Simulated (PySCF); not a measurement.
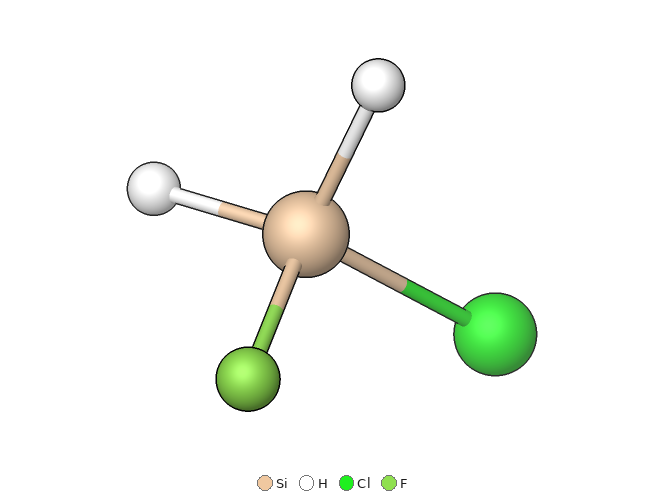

Source: calculation with PySCF.

Rendered structure (ball-and-stick style). Every bond is drawn as one stick, whatever its order.

What does the picture show?

Formula ClFH₂Si. The point group is Cs. Coordination: 1 Si tetrahedral.

Run time: a run of the PBE0-D4/def2-TZVP relaxation behind this (5 atoms in its input) took 15 s (wall time) on 4 threads of Arm Neoverse V1. The host was shared with other jobs.
